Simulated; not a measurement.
## Single-point calculation of Zn30B2S32

The run: single-point calculation of Zn30B2S32 (defect cell, 64 atoms in the cell). Method and program: DFT, r2SCAN, PAW, plane waves.

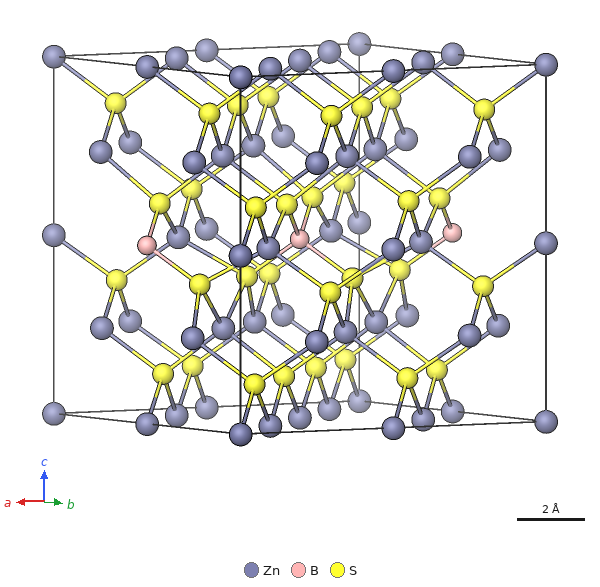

Fig. 1: The structure as given in the input (ball-and-stick view of the cell of the calculation, seen at an oblique angle). An atom can appear more than once, as a periodic image. Near neighbours in the periodic cell (some may lie outside the picture): Zn has 4 S at 2.31 to 2.43 Å; B has 4 S at 1.98 to 1.99 Å; S has 4 Zn at 2.31 to 2.36 Å; S has 1 B at 1.98 to 1.99 Å and 3 Zn at 2.38 to 2.43 Å.

Input:
```yaml
crystal:
  lattice:
    - [10.712536, 0.000000, 0.000000]
    - [0.000000, 10.712536, 0.000000]
    - [0.000000, 0.000000, 10.712536]
  atoms:
    - { symbol: Zn, position: [0.998987, 0.999145, 0.998824] }
    - { symbol: Zn, position: [0.999464, 0.999267, 0.498844] }
    - { symbol: Zn, position: [0.999403, 0.499069, 0.998973] }
    - { symbol: Zn, position: [0.498916, 0.998962, 0.998725] }
    - { symbol: Zn, position: [0.499625, 0.999524, 0.499018] }
    - { symbol: Zn, position: [0.499586, 0.499276, 0.999232] }
    - { symbol: Zn, position: [0.250578, 0.249899, 0.000106] }
    - { symbol: Zn, position: [0.250344, 0.258350, 0.499694] }
    - { symbol: Zn, position: [0.249370, 0.750230, 0.999689] }
    - { symbol: Zn, position: [0.251601, 0.742198, 0.496525] }
    - { symbol: Zn, position: [0.750506, 0.249765, 0.000029] }
    - { symbol: Zn, position: [0.750157, 0.258366, 0.499228] }
    - { symbol: Zn, position: [0.749553, 0.750164, 0.999710] }
    - { symbol: Zn, position: [0.751305, 0.742129, 0.496874] }
    - { symbol: Zn, position: [0.250485, 0.000524, 0.249432] }
    - { symbol: Zn, position: [0.249306, 0.000089, 0.749869] }
    - { symbol: Zn, position: [0.250194, 0.500085, 0.258100] }
    - { symbol: Zn, position: [0.251314, 0.497152, 0.741595] }
    - { symbol: Zn, position: [0.750504, 0.000528, 0.249425] }
    - { symbol: Zn, position: [0.749542, 0.000050, 0.749831] }
    - { symbol: Zn, position: [0.750353, 0.499691, 0.258146] }
    - { symbol: Zn, position: [0.751259, 0.497341, 0.741606] }
    - { symbol: Zn, position: [0.997643, 0.253785, 0.253492] }
    - { symbol: Zn, position: [0.001959, 0.254089, 0.746768] }
    - { symbol: Zn, position: [0.001900, 0.747101, 0.253715] }
    - { symbol: Zn, position: [0.996050, 0.745696, 0.745450] }
    - { symbol: Zn, position: [0.497713, 0.253829, 0.253495] }
    - { symbol: Zn, position: [0.501756, 0.254021, 0.746896] }
    - { symbol: Zn, position: [0.501748, 0.747097, 0.253672] }
    - { symbol: Zn, position: [0.495769, 0.746032, 0.745776] }
    - { symbol: B, position: [0.000519, 0.499600, 0.499310] }
    - { symbol: B, position: [0.500501, 0.499581, 0.499314] }
    - { symbol: S, position: [0.123307, 0.127452, 0.127028] }
    - { symbol: S, position: [0.126677, 0.127638, 0.622572] }
    - { symbol: S, position: [0.126657, 0.622926, 0.127247] }
    - { symbol: S, position: [0.107811, 0.606286, 0.605831] }
    - { symbol: S, position: [0.623242, 0.127370, 0.126973] }
    - { symbol: S, position: [0.626821, 0.127753, 0.622695] }
    - { symbol: S, position: [0.626869, 0.622977, 0.127417] }
    - { symbol: S, position: [0.607750, 0.606389, 0.606002] }
    - { symbol: S, position: [0.372390, 0.376653, 0.127930] }
    - { symbol: S, position: [0.393199, 0.392570, 0.606680] }
    - { symbol: S, position: [0.375422, 0.871808, 0.127195] }
    - { symbol: S, position: [0.371317, 0.871563, 0.622651] }
    - { symbol: S, position: [0.872442, 0.376533, 0.127868] }
    - { symbol: S, position: [0.893326, 0.392586, 0.606682] }
    - { symbol: S, position: [0.875508, 0.871842, 0.127191] }
    - { symbol: S, position: [0.871330, 0.871374, 0.622625] }
    - { symbol: S, position: [0.372438, 0.128187, 0.376286] }
    - { symbol: S, position: [0.375444, 0.127481, 0.871513] }
    - { symbol: S, position: [0.393238, 0.606966, 0.392225] }
    - { symbol: S, position: [0.371287, 0.622886, 0.871209] }
    - { symbol: S, position: [0.872499, 0.128151, 0.376274] }
    - { symbol: S, position: [0.875554, 0.127527, 0.871466] }
    - { symbol: S, position: [0.893345, 0.607033, 0.392302] }
    - { symbol: S, position: [0.871313, 0.622909, 0.871066] }
    - { symbol: S, position: [0.107633, 0.393053, 0.392762] }
    - { symbol: S, position: [0.128030, 0.376314, 0.872009] }
    - { symbol: S, position: [0.127974, 0.872388, 0.375909] }
    - { symbol: S, position: [0.122970, 0.870628, 0.870271] }
    - { symbol: S, position: [0.607621, 0.392971, 0.392617] }
    - { symbol: S, position: [0.627996, 0.376343, 0.872017] }
    - { symbol: S, position: [0.627959, 0.872380, 0.375935] }
    - { symbol: S, position: [0.623148, 0.870631, 0.870296] }
  symmetry: { detect: false }
kpoints:
  mp_grid: { grid: [1, 1, 1], shift: [0.25, 0.25, 0.25] }
hamiltonian:
  xc: r2scan
scf:
  occupations: { method: fermi_dirac, width: 0.01 }
output:
  forces: true
  eigenvalues: true
  populations: true
  eigenstates: { kpoints: [[0.25, 0.25, 0.25]], e_range: [-6.0, 6.0], localisation: true }
```

Run as:
```bash
dft run in.yaml --threads 4 --pin off --max-ram 42750MiB --runs-dir r --events-out ev --progress --plain --backend cuda --devices 0, --max-vram 37GiB
```

What the program printed:
```
Pseudopotentials: kind: paw
Functional definition: r2SCAN
  parameter k0 = 0.174
  parameter k1 = 0.065
  parameter a1 = 4.9479
  exchange = r2scan_x(k0 = k0, k1 = k1, a1 = a1)
  correlation = r2scan_c
Crystal: 64 atoms, lattice volume = 1229.354 Å³
Basis set: ecut = 500 eV, 31343 PW (Γ), exchange–correlation on 320×320×320 points (64 copies of the dense FFT grid, shifted against one another)
Bands: 343, of which v1, the nominal top of the filled ones, is band 279 counted from 1 (278 counted from 0)
Symmetry: 1 space group operations
k-points: 1
Non-local potential: Zn, projectors of the file, l = 0: 2, l = 1: 2, l = 2: 3, l = 3: 1
Non-local potential: B, projectors of the file, l = 0: 2, l = 1: 2, l = 2: 1
Non-local potential: S, projectors of the file, l = 0: 2, l = 1: 2, l = 2: 2
PAW form: soft (Blöchl's): semilocal exchange-correlation on the pseudo side does not see the compensation charge
PAW frozen core: Zn, regenerated for the run's functional (the file was generated under x = pbe(κ = 0.804, μ = 0.2195149727645171), c = pbe(β = 0.06672455060314922))
PAW frozen core: B, regenerated for the run's functional (the file was generated under x = pbe(κ = 0.804, μ = 0.2195149727645171), c = pbe(β = 0.06672455060314922))
PAW frozen core: S, regenerated for the run's functional (the file was generated under x = pbe(κ = 0.804, μ = 0.2195149727645171), c = pbe(β = 0.06672455060314922))
PAW one-centre angular grid: Zn, 590 points (default); XC on 261 of its mesh's 2673 points in the sphere
PAW one-centre angular grid: B, 302 points (default); XC on 160 Gauss nodes
PAW one-centre angular grid: S, 302 points (default); XC on 160 Gauss nodes
Initial density: superposition of atomic densities (neutral atoms: chi_scale 0, normalization atom), corrected by the library's trained network
Initial wavefunctions: pseudopotential atomic-orbital guess
Functional: x = r2scan, c = r2scan; τ floored in thin density (d = 2e-4 eV/Å³)
SCF iter   1: F=—  HF=-129124.149953 eV  |F-HF|=—  |Δ(HF+E_count)|=         —  Δρ=1.48e-2  dr2=1.54e0  dr2_τ=3.08e-1  ethr=1.77e-3  ⟨swp⟩=6.0  Hψ=1453  notcnv=0  defer=26
preconditioner: auto → Resta (q_TF=auto, 2.392 Å⁻¹)  ε∞=5.9  [insulator: Δε(μ)=0.112 eV  Ē_g=11.345 eV  σ=0.010 eV  W_gap=0.99  n_scr=256 (ndim 8)  ℏωp=25.0 eV  f_vac=0.019  D(μ)=1.46/eV (n_scr^D=0)  ε∞_Penn≈5.9]
SCF iter   2: F=—  HF=-129124.155293 eV  |F-HF|=—  |Δ(HF+E_count)|=   5.34e-3  Δρ=2.38e-3  dr2=6.99e-2  dr2_τ=8.47e-3  ethr=2.76e-4  ⟨swp⟩=3.0  Hψ=653  notcnv=0  defer=56
SCF iter   3: F=—  HF=-129124.100379 eV  |F-HF|=—  |Δ(HF+E_count)|=   5.49e-2  Δρ=3.11e-3  dr2=7.13e-2  dr2_τ=5.23e-4  ethr=1.25e-5  ⟨swp⟩=3.0  Hψ=549  notcnv=0  defer=56
SCF iter   4: F=—  HF=-129124.093691 eV  |F-HF|=—  |Δ(HF+E_count)|=   6.69e-3  Δρ=7.32e-4  dr2=6.87e-3  dr2_τ=1.48e-4  ethr=1.25e-5  ⟨swp⟩=3.0  Hψ=573  notcnv=0  defer=56
SCF iter   5: F=—  HF=-129124.094120 eV  |F-HF|=—  |Δ(HF+E_count)|=   4.29e-4  Δρ=2.59e-4  dr2=2.18e-3  dr2_τ=2.31e-5  ethr=1.23e-6  ⟨swp⟩=3.0  Hψ=574  notcnv=0  defer=56
SCF iter   6: F=—  HF=-129124.092827 eV  |F-HF|=—  |Δ(HF+E_count)|=   1.29e-3  Δρ=1.37e-4  dr2=6.57e-4  dr2_τ=9.16e-6  ethr=3.91e-7  ⟨swp⟩=3.0  Hψ=535  notcnv=0  defer=56
SCF iter   7: F=—  HF=-129124.093263 eV  |F-HF|=—  |Δ(HF+E_count)|=   4.36e-4  Δρ=5.89e-5  dr2=1.05e-4  dr2_τ=3.89e-7  ethr=1.18e-7  ⟨swp⟩=2.0  Hψ=288  notcnv=0  defer=56
SCF iter   8: F=—  HF=-129124.092810 eV  |F-HF|=—  |Δ(HF+E_count)|=   4.54e-4  Δρ=2.53e-5  dr2=1.00e-5  dr2_τ=6.85e-8  ethr=1.88e-8  ⟨swp⟩=2.0  Hψ=477  notcnv=0  defer=56
SCF iter   9: F=—  HF=-129124.093295 eV  |F-HF|=—  |Δ(HF+E_count)|=   4.85e-4  Δρ=6.97e-6  dr2=6.40e-7  dr2_τ=1.16e-8  ethr=1.80e-9  ⟨swp⟩=2.0  Hψ=588  notcnv=0  defer=56
SCF iter  10: F=-129124.093295 eV  HF=-129124.093295 eV  |F-HF|=9.44e-9  |Δ(HF+E_count)|=   3.38e-8  Δρ=1.78e-6  dr2=4.81e-8  dr2_τ=1.34e-9  ethr=1.79e-11  ⟨swp⟩=13.0  Hψ=2387  notcnv=0
SCF 1 converged in 10 iterations: F = -129124.093295 eV  dr2 = 4.81e-8
  greatest PAW one-centre occupation: 0.984 electrons in one spin orbital (limit 2), on the Zn atom at site 9 (counted from 0), in its partial waves of l = 2
```

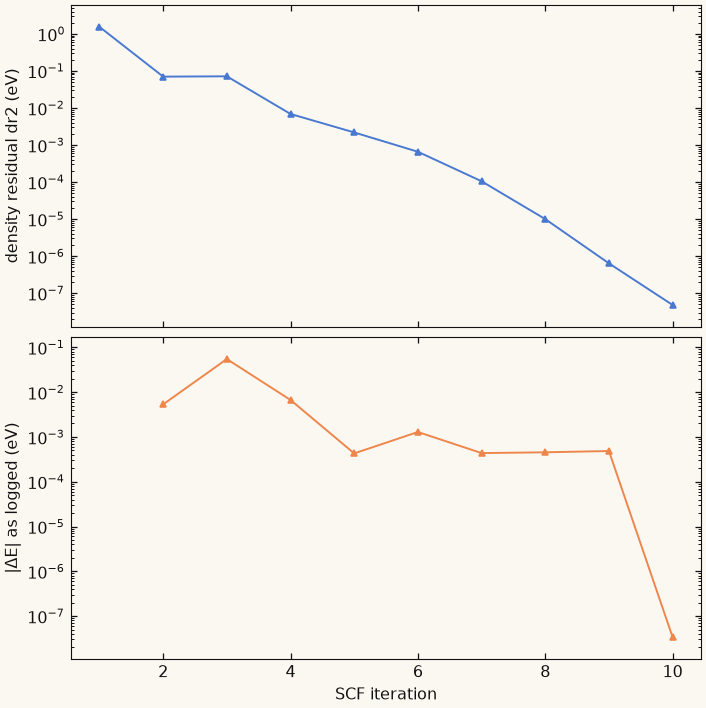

Fig. 2: Convergence of the self-consistent field: density residual dr2 and size of the energy change against the SCF iteration. The residual falls almost steadily, with no more than small rises.

```
NSCF: frozen V_eff on 1 k-points
SCF converged after 10 iterations
Free energy (F): -129124.093295 eV
Harris-Foulkes:  -129124.093295 eV  (|F-HF|=9.44e-9)
Internal energy: -129124.092130 eV  (E = F + TS)
E sigma→0 (E₀):  -129124.092713 eV
Entropy (-TS):   -0.001164 eV (-0.018 meV/atom)
Fermi energy:    9.010283 eV
--- Per-component energies (eV) ---
  E_band       = -19.966489
  E_kinetic    = 7425.455182
  E_local      = -61687.809220  (includes V_loc(G=0)·N_el)
  E_nonlocal   = 19476.907085
  E_hartree    = 25866.931606
  E_xc         = -6715.385758
  E_vxc        = -4712.542170  (∫ρ·V_xc dr)
  E_paw        = -75171.653734  (= ΣΔE_a)
  E_vpaw       = -12488.829933  (= ΣTr[D̂ρ^β])
  E_aug_tail   = -0.001600  (compensation charges beyond the density's cutoff)
  E_vtau       = 232.992137  (kinetic-family band-sum trace: ∫τ·v_τ [+ j·A + Jᵃ·Aᵃ] dr)
  E_ewald      = -38309.507710
  E_core_change = -9.027982  (= ΣΔE_core)
  E_smearing   = -0.001164  (= −TS)
  E_closure    = 0.000000  (closes the sum)
  Σ components = -129124.093295   (vs F -129124.093295, Δ=0.00e0)
--- Forces (eV/Å), atoms counted from 1 ---
  atom   1  Zn    -0.02649727    -0.00650596    -0.00711899
  atom   2  Zn    -0.00761349    -0.00684051    -0.02665577
  atom   3  Zn    -0.00565147    -0.02437315    -0.00669738
  atom   4  Zn    -0.02650513    -0.00222707    -0.00493837
  atom   5  Zn    -0.00932118    -0.01231174    -0.03027533
  atom   6  Zn    -0.00760402    -0.02766744    -0.01221694
  atom   7  Zn     0.00226597     0.00758253    -0.01027737
  atom   8  Zn    -0.00403165     0.01589848    -0.04364014
  atom   9  Zn     0.01303232    -0.00273023     0.00192526
  atom  10  Zn     0.02080991     0.00417307    -0.04477425
  atom  11  Zn     0.00359937     0.01235425    -0.00643755
  atom  12  Zn     0.00568223     0.01880392    -0.03250280
  atom  13  Zn     0.00963353    -0.00018890     0.00065518
  atom  14  Zn     0.02565591     0.00269500    -0.05386036
  atom  15  Zn     0.00425309    -0.01225846     0.01181800
  atom  16  Zn     0.01534830     0.00125267    -0.00067077
  atom  17  Zn    -0.00054538    -0.04378949     0.01259070
  atom  18  Zn     0.02816042    -0.05052584     0.01078527
  atom  19  Zn     0.00321264    -0.01188051     0.01207280
  atom  20  Zn     0.01096821     0.00031394    -0.00016887
  atom  21  Zn    -0.00182042    -0.03587906     0.01466763
  atom  22  Zn     0.02699399    -0.05666414     0.00762676
  atom  23  Zn     0.00683478     0.01047838     0.00990338
  atom  24  Zn    -0.05022052     0.02589293     0.00845641
  atom  25  Zn    -0.04838580     0.00814921     0.02510884
  atom  26  Zn    -0.00210146     0.01284897     0.00961088
  atom  27  Zn     0.00261602     0.00687673     0.00647341
  atom  28  Zn    -0.04866831     0.03143504     0.00432945
  atom  29  Zn    -0.04703964     0.00779467     0.03122736
  atom  30  Zn     0.00414055     0.00497344     0.00378516
  atom  31  B     -0.02037887    -0.02155948    -0.02107387
  atom  32  B     -0.02028356    -0.02053310    -0.02213766
  atom  33  S      0.00656591    -0.00523589    -0.00640362
  atom  34  S     -0.00397058    -0.00322202     0.01018838
  atom  35  S     -0.00596108     0.01014377    -0.00241147
  atom  36  S      0.03300374     0.02718050     0.02324864
  atom  37  S      0.00606104    -0.00683805    -0.00669403
  atom  38  S     -0.00402687     0.00044557     0.00787037
  atom  39  S     -0.00417376     0.00763036     0.00019996
  atom  40  S      0.01652496     0.01643495     0.01568299
  atom  41  S      0.01600630     0.00936221     0.00337489
  atom  42  S     -0.01183880    -0.01560285     0.07965386
  atom  43  S      0.00372011     0.01172779    -0.02405554
  atom  44  S     -0.00130552    -0.00649433     0.01781881
  atom  45  S      0.01404199     0.00613429    -0.00479913
  atom  46  S     -0.03263455    -0.01635374     0.06921687
  atom  47  S      0.00439224     0.00979276    -0.01989231
  atom  48  S      0.00071914    -0.00257433     0.02220239
  atom  49  S      0.01619738     0.00211367     0.00870142
  atom  50  S      0.00329421    -0.02332243     0.01233973
  atom  51  S     -0.01433820     0.07881894    -0.01504958
  atom  52  S     -0.00218423     0.01927789    -0.00709351
  atom  53  S      0.01236826    -0.00370108     0.00534719
  atom  54  S      0.00440217    -0.02014648     0.00900743
  atom  55  S     -0.03071177     0.07094714    -0.01649445
  atom  56  S      0.00011567     0.02031190    -0.00371039
  atom  57  S      0.07210401    -0.02530439    -0.02476217
  atom  58  S     -0.00548049     0.00974055     0.00270942
  atom  59  S     -0.00363176     0.00511410     0.00851284
  atom  60  S     -0.00257556    -0.00857634    -0.00709504
  atom  61  S      0.07115084    -0.01273825    -0.01206840
  atom  62  S     -0.00545577     0.01164947     0.00197854
  atom  63  S     -0.00585976     0.00438796     0.01008530
  atom  64  S     -0.00297241    -0.00669707    -0.00524484
  max |Σ_I F_I| component: 8.60e-5 eV/Å
--- Band table (eV) ---
  k-point 0: bands = ["-8.9397", "-8.7677", "-7.8227", "-7.6888", "-7.6003", "-7.5150", "-7.4916", "-7.4683", "-7.4335", "-7.3526", ... 133 levels left out ..., "-0.2795", "-0.2735", "-0.2684", "-0.2651", "-0.2611", "-0.2525", "-0.2496", "-0.2488", "-0.2427", "-0.2342", "-0.2333", "-0.2306", "-0.2274", "-0.2245", "-0.2236", "-0.2225", "-0.2107", "-0.2069", "-0.2047", "-0.1975", "-0.1936", "-0.1929", "-0.1892", "-0.1818", "-0.1771", "-0.1745", "-0.1710", "-0.1584", "-0.1572",
      "-0.1558", "-0.1416", "-0.1192", "-0.0654", "-0.0569", "-0.0182", "-0.0115", "0.0076", "0.0202", "0.0335", "0.0748", "0.1240", "0.3145", "0.3588", "0.4100", "0.6302", "0.7910", "0.8501", "0.8597", "0.8695", "1.0145", "1.0210", "1.0402", "1.0733", "1.1121", "1.1716", "1.2070", "1.2677", "1.2792", "1.2870", "1.2878", "1.4557", "1.5317", "1.8160", "1.8218", "1.8314", "1.9766", "1.9863", "2.1517", "2.1520",
      "2.2929", "2.3289", "2.4007", "2.4918", "2.4961", "2.6565", "2.6878", "2.9123", "2.9147", "2.9375", "2.9678", "3.0926", "3.1088", "3.1105", "3.1307", "3.2056", "3.2461", "3.2631", "3.3684", "3.3783", "3.3897", "3.4332", "3.4917", "3.5008", "3.5334", "3.5429", "3.5714", "3.6103", "3.6440", "3.6766", "3.7603", "3.7817", "3.8507", "3.9790", "3.9983", "4.0732", "4.0800", "4.1044", "4.1246", "4.1524",
      "4.1801", "4.2119", "4.2237", "4.2741", "4.2956", "4.3694", "4.3726", "4.3864", "4.4202", "4.5138", "4.5240", "4.5276", "4.5617", "4.7024", "4.7650", "4.7887", "4.8213", "4.8438", "4.9004", "4.9234", "4.9279", "5.0779", "5.1114", "5.1664", "5.4497", "5.4613", "8.9564", "9.0641", "9.4500", "9.4655", "9.5070", "9.6104", "9.6277", "9.7158", "9.7467", "10.0010", "10.0535", "10.0713", "10.2102", "10.2378",
      "10.2457", "10.2703", "10.3465", "10.3611", "10.4261", "10.4532", "10.4682", "10.5551", "10.6607", "10.6687", "10.7258", "10.7487", "10.7523", "10.8326", "10.8485", "10.9914", "10.9998", "11.0090", "11.0592", "11.0797", "11.1047", "11.1551", "11.1571", "11.1794", "11.4116", "11.4340", "11.5630", "11.6240", "11.6611", "11.6886", "11.8816", "11.9069", "11.9295", "11.9705", "12.0080", "12.0426", "12.0529", "12.1323", "12.1410", "12.1675",
      "12.2864", "12.3535", "12.3551", "12.3861", "12.3939", "12.4734", "12.4918", "12.6236", "12.6380", "12.6666", "12.7440"]
--- Löwdin populations: 64 sites ---
  site symbol       q [e]
     0     Zn     10.7357
     1     Zn     10.7243
     2     Zn     10.7243
     3     Zn     10.7367
     4     Zn     10.7233
     5     Zn     10.7233
     6     Zn     10.7100
     7     Zn     10.7354
     8     Zn     10.7071
     9     Zn     10.7297
    10     Zn     10.7099
    11     Zn     10.7363
    12     Zn     10.7070
    13     Zn     10.7288
    14     Zn     10.7100
    15     Zn     10.7070
    16     Zn     10.7354
    17     Zn     10.7293
    18     Zn     10.7099
    19     Zn     10.7070
    20     Zn     10.7361
    21     Zn     10.7286
    22     Zn     10.7146
    23     Zn     10.7297
    24     Zn     10.7298
    25     Zn     10.7082
    26     Zn     10.7144
    27     Zn     10.7303
    28     Zn     10.7303
    29     Zn     10.7084
    30      B      3.1937
    31      B      3.1959
    32      S      7.1146
    33      S      7.1220
    34      S      7.1221
    35      S      6.6211
    36      S      7.1147
    37      S      7.1221
    38      S      7.1221
    39      S      6.6218
    40      S      7.1198
    41      S      6.6309
    42      S      7.1119
    43      S      7.1197
    44      S      7.1194
    45      S      6.6306
    46      S      7.1122
    47      S      7.1196
    48      S      7.1197
    49      S      7.1120
    50      S      6.6311
    51      S      7.1196
    52      S      7.1193
    53      S      7.1122
    54      S      6.6306
    55      S      7.1195
    56      S      6.6245
    57      S      7.1170
    58      S      7.1169
    59      S      7.1138
    60      S      6.6252
    61      S      7.1174
    62      S      7.1174
    63      S      7.1139
  spilling = 0.010958 (of n_electrons = 558.000000)
```

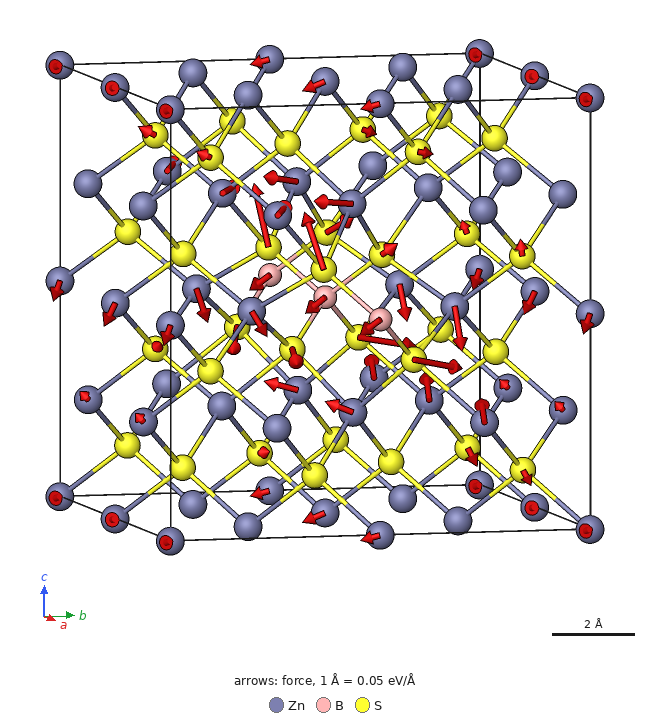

Fig. 3: Forces on the atoms as red arrows (ball-and-stick view of the cell of the calculation, seen slightly off an axis). The largest act on S42, S46, S51, S55, S57 (0.08 eV/Å); S61 (0.07 eV/Å); Zn14, Zn18, Zn22, Zn28 (0.06 eV/Å); Zn24, Zn25, Zn29 (0.06 eV/Å), among others. Atoms are counted from 1 in the order of the input and aren't labelled in the picture. 

Summary:

| quantity | value |
| --- | --- |
| outcome | converged |
| electrons treated | 558 |
| free energy | −129124.0933 eV |
| Fermi energy | 9.010 eV |
| largest force (length of the vector) | 0.082 eV/Å |
| hardware | 1 × NVIDIA H100 80GB HBM3, 4 threads of AMD EPYC, 45 GiB of memory available, shared host |
| wall time | 7.9 s (CPU time 16 s) |
| peak memory | 3.1 GiB |

The k-point mesh is coarse for a cell of this size, so the results may not be converged.
